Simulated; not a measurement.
## Run report: C$_{2}$, single-point calculation

C$_{2}$, computed with PBE/6-31G, RKS.

A bond length was changed on purpose from its optimised value.

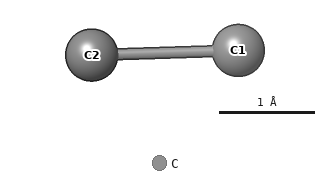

*The structure as given in the input (ball-and-stick view, seen at a tilt; atoms are numbered from 1 in the order of the input).*

Bond lengths as drawn: C–C 1.56 Å.

Input file
```yaml
crystal:
  periodic: [false, false, false]
  atoms:
    - {symbol: C, position_ang: [0.000000, -0.000000, -0.354240]}
    - {symbol: C, position_ang: [-0.000000, 0.000000, 1.203460]}
basis:
  gaussian:
    orbitals: 6-31G
hamiltonian:
  xc: {name: PBE}
accuracy: high
```

Launched with:
```bash
dft run run.yaml --threads 1 --pin off --max-ram 3480MiB --events-out events.jsonl --progress --plain --runs-dir runs
```

The program's output
```
Functional definition: PBE
  name "PBE"
  parameter kappa = 0.804
  parameter beta = 0.06672455060314922
  exchange = pbe_x(kappa = kappa, mu = beta*pi^2/3)
  correlation = pbe_c(beta = beta)
419 factors; integrals over basis functions are off by at most 2.6e-9 eV
mean field evaluation 1: about -2059.8225 eV, gradient 9.7e0 eV
mean field evaluation 2: about -2059.6864 eV, gradient 1.2e1 eV
mean field evaluation 4: about -2060.0750 eV, gradient 7.3e0 eV
mean field evaluation 8: about -2060.1640 eV, gradient 6.1e0 eV
mean field evaluation 16: about -2060.4033 eV, gradient 5.3e-2 eV
mean field evaluation 32: about -2060.1653 eV, gradient 1.2e-1 eV
mean field evaluation 64: about -2060.3739 eV, gradient 1.6e0 eV
mean field -2060.40406421 eV, -75.7184527678 hartree, gradient 5.2e-9 eV, S^2 0.000000; 11 other end points of the search recorded, 0 dependent functions left out
reference -2060.40406563 eV, -75.7184528199 hartree; 6, 6 occupied and 12, 12 virtual orbitals, 419 factors
Total energy: -2060.40406563 eV, -75.7184528199 hartree
```

Summary

```csv
quantity,value
outcome,converged
total energy,−75.718453 hartree
basis functions,18
SCF solution under orbital rotations,stable
hardware,"1 thread of Arm Neoverse V1, 24 GiB of memory available, shared host"
wall time,1.8 s
peak memory,0.081 GiB
```
